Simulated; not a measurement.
# Cl2FHOTi: molecular dynamics, part 2 of 2

Purpose: to follow the molecule's vibrations and see whether its bonds hold. The start is relaxed first. Runs: 40 steps of 4 fs at constant energy, with velocities drawn for 500 K; 250 steps of 1 fs at constant energy (fourth-order Milne integrator), with velocities drawn for 700 K.

RHF/def2-SVP. The steps go on from the part before.

## (6) More of the same log: dynamics from the start

Output, continued (excerpt; [...] marks lines left out):

```text
md step    76: t =    76.00 fs  T =   398.7 K  F+E_penalty+E_count = -52843.91251333 eV  E_kin = 0.206122 eV  conserved = -52843.70639101 eV  (44 SCF iters)
[...]
md step   100: t =   100.00 fs  T =   564.3 K  F+E_penalty+E_count = -52844.00018421 eV  E_kin = 0.291746 eV  conserved = -52843.70843856 eV  (43 SCF iters)
[...]
md step   124: t =   124.00 fs  T =   385.0 K  F+E_penalty+E_count = -52843.90500752 eV  E_kin = 0.199064 eV  conserved = -52843.70594342 eV  (43 SCF iters)
[...]
md step   148: t =   148.00 fs  T =   285.2 K  F+E_penalty+E_count = -52843.85444678 eV  E_kin = 0.147468 eV  conserved = -52843.70697917 eV  (69 SCF iters)
[...]
md step   171: t =   171.00 fs  T =   356.0 K  F+E_penalty+E_count = -52843.89106846 eV  E_kin = 0.184047 eV  conserved = -52843.70702133 eV  (42 SCF iters)
md step   172: t =   172.00 fs  T =   406.1 K  F+E_penalty+E_count = -52843.91573158 eV  E_kin = 0.209954 eV  conserved = -52843.70577738 eV  (42 SCF iters)
```

## (7) The output, continued: dynamics from the start

Output, continued (excerpt; [...] marks lines left out):

```text
md step   173: t =   173.00 fs  T =   433.7 K  F+E_penalty+E_count = -52843.93090688 eV  E_kin = 0.224238 eV  conserved = -52843.70666855 eV  (42 SCF iters)
[...]
md step   192: t =   192.00 fs  T =   277.5 K  F+E_penalty+E_count = -52843.84957007 eV  E_kin = 0.143499 eV  conserved = -52843.70607129 eV  (45 SCF iters)
[...]
md step   211: t =   211.00 fs  T =   252.9 K  F+E_penalty+E_count = -52843.83680125 eV  E_kin = 0.130746 eV  conserved = -52843.70605518 eV  (42 SCF iters)
[...]
md step   230: t =   230.00 fs  T =   257.9 K  F+E_penalty+E_count = -52843.84032683 eV  E_kin = 0.133329 eV  conserved = -52843.70699809 eV  (43 SCF iters)
[...]
md step   249: t =   249.00 fs  T =   231.7 K  F+E_penalty+E_count = -52843.82631116 eV  E_kin = 0.119819 eV  conserved = -52843.70649215 eV  (42 SCF iters)
[...]
md step   250: t =   250.00 fs  T =   243.5 K  F+E_penalty+E_count = -52843.83337528 eV  E_kin = 0.125889 eV  conserved = -52843.70748580 eV  (67 SCF iters)
Total energy: -52843.83337528 eV, -1941.9750577048 hartree
Atom 0 at    -0.050360    -0.130776     0.034265 Å, force    -1.157029     1.045979    -2.378089 eV/Å
Atom 1 at    -0.065518    -0.155601     1.700633 Å, force     0.172620     0.191925     2.302973 eV/Å
Atom 2 at     1.538541    -0.221519    -0.583845 Å, force     0.468689    -0.406250    -0.096332 eV/Å
Atom 3 at     2.351399    -0.023299    -0.163408 Å, force     0.867451     0.067800     0.072992 eV/Å
Atom 4 at    -0.824628     1.767998    -0.862086 Å, force    -0.017577    -0.206646     0.395228 eV/Å
Atom 5 at    -1.321603    -1.753158    -0.613226 Å, force    -0.334154    -0.692808    -0.296771 eV/Å
Dipole moment:     0.622823    -0.046521     0.240453 e Å
```

Run time: 6.4 min. Hardware: 2 threads of Arm Neoverse V1, shared host; peak memory 0.22 GiB.

## (8) The trajectory

One step in 13; energies are changes from step 0:

```csv
time (fs),T (K),potential energy change (meV/atom),total energy change (meV/atom)
0.0,700,0.0,0.00
13.0,404,25.7,0.13
26.0,177,45.0,-0.08
39.0,305,34.3,0.22
52.0,329,31.7,-0.25
65.0,402,25.6,-0.11
78.0,354,30.0,0.13
91.0,329,32.0,0.01
104.0,502,17.4,0.36
117.0,477,19.0,-0.16
130.0,166,45.9,-0.04
143.0,286,35.8,0.15
156.0,424,23.9,0.11
169.0,430,23.4,0.19
182.0,408,25.3,0.16
195.0,347,30.5,0.09
208.0,275,36.8,0.23
221.0,416,24.7,0.19
234.0,343,30.9,0.13
247.0,194,43.9,0.36
250.0,243,39.3,-0.04
```

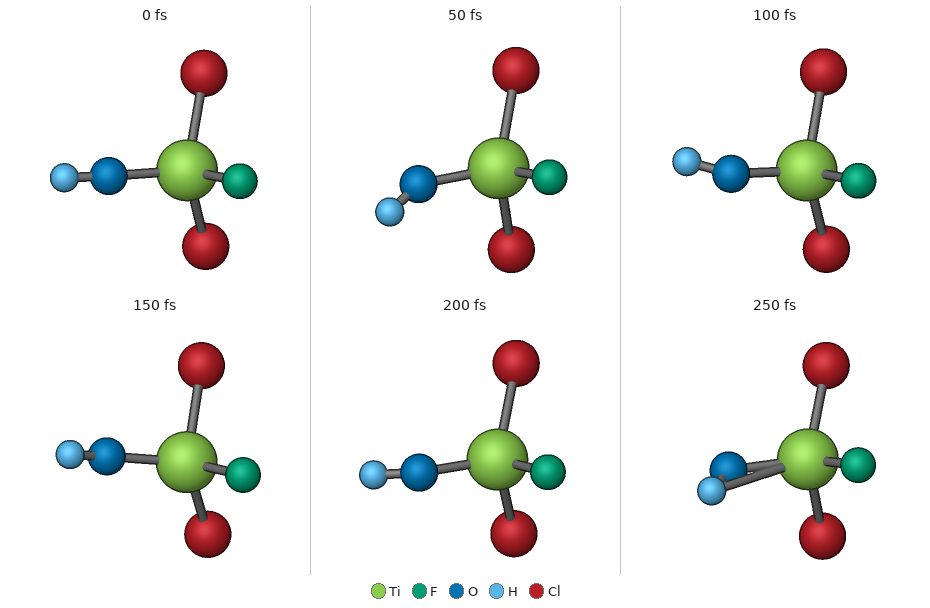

Six frames of the run, seen from a chosen angle. Sticks join atoms within a bonding distance in each frame.

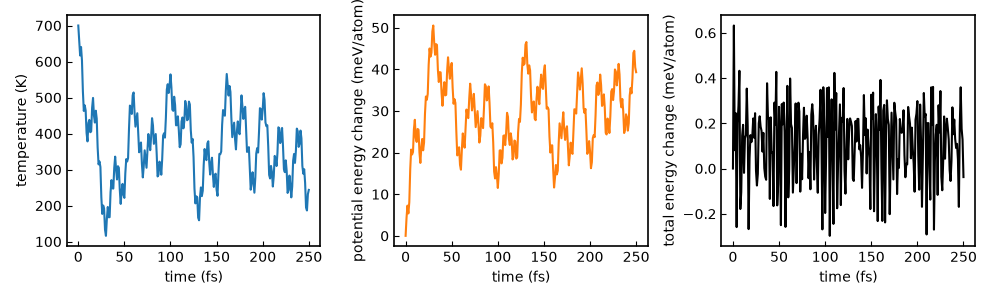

Traces against time; each panel has its own scale.

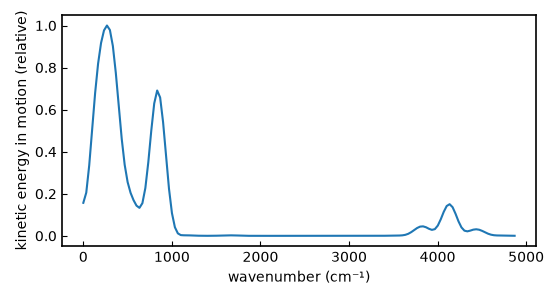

Power spectrum of the mass-weighted velocities; a run of 250 fs resolves no finer than about 270 cm⁻¹.

Maxima of the velocity power spectrum (cm⁻¹, relative height; resolution about 270 cm⁻¹): 270 (100), 830 (69), 4140 (15).

## (9) Positions and forces

Extended XYZ, with forces in eV/Å:

```xyz
6
time_fs=31.0 T=164 dE=0.2782
Ti   -0.076   -0.128   -0.007   -0.219    0.199    2.015
F    -0.126   -0.078    1.792    0.286   -0.004   -2.152
O     1.505   -0.117   -0.673    1.524   -0.490    0.770
H     2.429    0.009   -0.412   -1.065   -0.155   -0.459
Cl   -0.750    1.766   -0.816   -0.627    0.432   -0.032
Cl   -1.316   -1.846   -0.606    0.101    0.018   -0.142
6
time_fs=62.0 T=419 dE=0.1476
Ti   -0.080   -0.126   -0.026   -0.938    0.359    1.403
F    -0.086   -0.100    1.728    0.006    0.114   -1.037
O     1.533   -0.206   -0.535    2.285    0.947   -1.103
H     2.277    0.326   -0.901   -1.468   -1.191    0.746
Cl   -0.776    1.838   -0.820   -0.046   -0.408    0.154
Cl   -1.315   -1.876   -0.590    0.162    0.179   -0.162
6
time_fs=94.0 T=389 dE=0.1622
Ti   -0.077   -0.089   -0.026   -0.583   -0.294   -1.284
F    -0.057   -0.053    1.638   -0.152    0.167    2.135
O     1.553   -0.357   -0.438    2.000   -0.351   -2.184
H     2.176   -0.512   -1.185   -1.201    0.309    1.603
Cl   -0.839    1.835   -0.787   -0.038    0.038   -0.136
Cl   -1.278   -1.856   -0.610   -0.026    0.131   -0.134
6
time_fs=125.0 T=335 dE=0.1890
Ti   -0.041   -0.093    0.023   -0.092    0.273   -2.520
F    -0.094    0.028    1.692    0.138   -0.083    1.791
O     1.549   -0.466   -0.604    0.216   -0.490    0.918
H     2.151   -1.168   -0.330   -0.377    0.732   -0.445
Cl   -0.897    1.806   -0.780    0.299   -0.358    0.093
Cl   -1.246   -1.797   -0.662   -0.185   -0.074    0.163
6
time_fs=156.0 T=424 dE=0.1432
Ti   -0.040   -0.080    0.009    1.110   -1.012    1.172
F    -0.075    0.047    1.772    0.065   -0.152   -1.399
O     1.548   -0.510   -0.563   -1.752    0.862    0.631
H     2.451   -0.636   -0.749    0.946   -0.145   -0.210
Cl   -0.902    1.736   -0.783   -0.051    0.580   -0.290
Cl   -1.260   -1.750   -0.689   -0.318   -0.132    0.095
6
time_fs=188.0 T=263 dE=0.2259
Ti   -0.042   -0.145    0.013    0.915    0.954    1.892
F    -0.009    0.011    1.784   -0.202   -0.320   -1.927
O     1.659   -0.306   -0.442   -2.073   -0.113    1.151
H     2.009   -0.189   -1.292    0.852    0.124   -1.299
Cl   -0.882    1.742   -0.831    0.344   -0.519    0.164
Cl   -1.351   -1.754   -0.692    0.163   -0.127    0.019
6
time_fs=219.0 T=374 dE=0.1690
Ti   -0.043   -0.112    0.033   -0.245   -0.765    0.223
F    -0.011   -0.089    1.764   -0.135    0.073   -0.324
O     1.571   -0.120   -0.515   -1.745   -0.347    0.529
H     2.448   -0.216   -0.757    2.015   -0.180   -0.578
Cl   -0.808    1.693   -0.849   -0.519    0.799   -0.098
Cl   -1.395   -1.780   -0.673    0.630    0.420    0.248
6
time_fs=250.0 T=243 dE=0.2358
Ti   -0.050   -0.131    0.034   -1.157    1.046   -2.378
F    -0.066   -0.156    1.701    0.173    0.192    2.303
O     1.538   -0.222   -0.584    0.469   -0.406   -0.096
H     2.351   -0.023   -0.163    0.868    0.068    0.073
Cl   -0.825    1.768   -0.862   -0.018   -0.207    0.395
Cl   -1.322   -1.753   -0.613   -0.334   -0.693   -0.297
```

Reading of run 2. The temperature starts at 700 K and averages 347 K in the second half, where it ranges from 159 to 565 K; a mean near half the start is what vibrations about a minimum give, since they share energy equally between motion and strain. The total energy strays from its start by at most 0.63 meV/atom, 2.0 % of the mean kinetic energy, fair for a step of 1 fs. The bonds all hold.

## (10) Outcome

The summary covers parts 1 to 2.

```
                                 quantity                                         value
                  relaxation of the start                       9 moves, 1.441 eV lower
                            run 1: length                              40 steps of 4 fs
  run 1: temperature, first and last step                            500 and 76044872 K
          run 1: temperature, second half  mean 76044968 K, from 76044430 to 76045556 K
     run 1: potential energy, second half     +2723 meV/atom from this run's first step
run 1: largest change of the total energy                           6555755.96 meV/atom
            run 1: bonds formed or broken                                             2
                            run 2: length                             250 steps of 1 fs
  run 2: temperature, first and last step                                 700 and 243 K
          run 2: temperature, second half                 mean 347 K, from 159 to 565 K
     run 2: potential energy, second half       +31 meV/atom from this run's first step
run 2: largest change of the total energy                                 0.63 meV/atom
            run 2: bonds formed or broken                                             0
```

In words: Mean temperatures of the second halves: none that means anything (unstable run), 347 K. Bonds changed in run 1 (an artefact of the unstable or too long step). 250 fs on 6 atoms is far too short and small for converged averages. The nuclei move classically, without zero-point motion, which matters most for hydrogen.
